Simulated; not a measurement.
This input was run:

```
crystal:
  lattice:
    - [3.974214, -0.001984, 0.003981]
    - [-0.001984, 3.982291, -0.012318]
    - [0.009005, -0.027864, 9.071546]
  atoms:
    - { symbol: Cu, position: [0.755215, 0.267435, 0.51837], spin: 1, spin_axis: [0.44774, -0.00297, 0.89416] }
    - { symbol: Cu, position: [0.245666, 0.753039, 0.49796], spin: 1, spin_axis: [0.44669, 0.00252, -0.89469] }
    - { symbol: Se, position: [0.273982, 0.273957, 0.338547] }
    - { symbol: Se, position: [0.76413, 0.784118, 0.634194] }
    - { symbol: Fe, position: [0.207558, 0.793144, 0.976651], spin: 4, spin_axis: [0.44774, -0.00297, 0.89416] }
    - { symbol: Fe, position: [0.737184, 0.250324, 0.006342], spin: 4, spin_axis: [0.44669, 0.00252, -0.89469] }
    - { symbol: O, position: [0.16129, 0.265024, 0.933829] }
    - { symbol: O, position: [0.776976, 0.729143, 0.074325] }
kpoints:
  mp_grid: { grid: [5, 5, 2], shift: [0.5, 0.0, 0.0] }
magnetization:
  noncollinear: true
  spin_orbit: false
scf:
  occupations: { method: fermi_dirac, width: 0.0252 }
  lower_state_search: "off"
  max_iter: 200
hamiltonian:
  pseudopotentials: { kind: paw }
  xc: pbe
basis:
  ecutwfc: 420
  fft_grid_basis: typed
output:
  forces: true
  stress: true
  eigenvalues: true
  bader: true
  populations: true
  elf: true
  write_potential: true
  volumetric_format: npy
  dos:
    e_range: [-12, 8]
    de: 0.05
    projected: { site_lists: { Cu: [Cu], Fe: [Fe], O: [O], Se: [Se] } }
    method: { smearing: { sigma: 0.1, scheme: gaussian } }
checkpoint:
  read: saved_state
```

What will the density of states look like?

It is a metal. The density of states at the Fermi level is about 7.3 per eV and cell (mean within 0.25 eV), or 0.91 per atom. By projected weight, the states within 0.3 eV of the Fermi level are Fe 3d (45 %), Se 4p (30 %) and Cu 3d (15 %). Over the range shown, the centre of the Cu 3d weight lies 2.6 eV below the Fermi level, and the shell is essentially full.

The run is magnetic, with a net spin moment of 8.4 μB a cell, so time reversal doesn't pair the spinor levels. The structure was built from a prototype or by substitution, so it need not be a known phase. The atoms aren't at rest in this cell (largest force 2.8 eV/Å), so the relaxed material can differ. Some starting moments didn't survive the run.

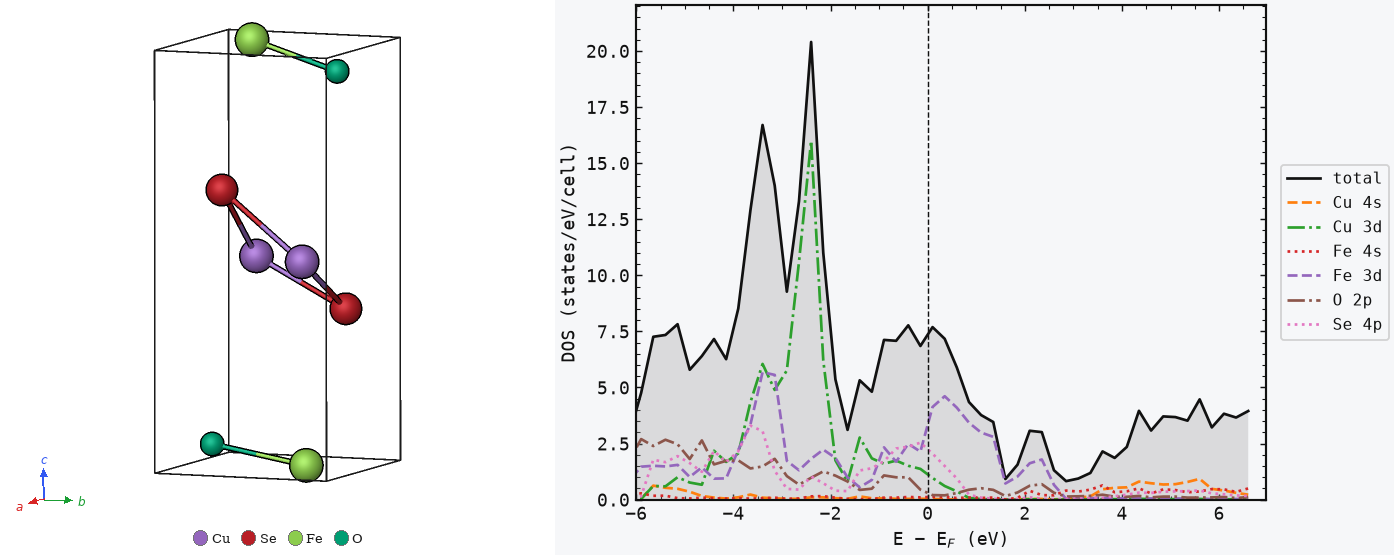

Density of states, beside the structure. Energies are counted from the Fermi level. The partial curves are projected on Löwdin-orthogonalised atomic shells; they sum to less than the total at higher energies, where shells without a projector contribute.

(Drawn from a calculation with the program.)

The run behind this (8 atoms in its input) took 73 s of wall time on 4 threads (processor not recorded). The program was a development build.
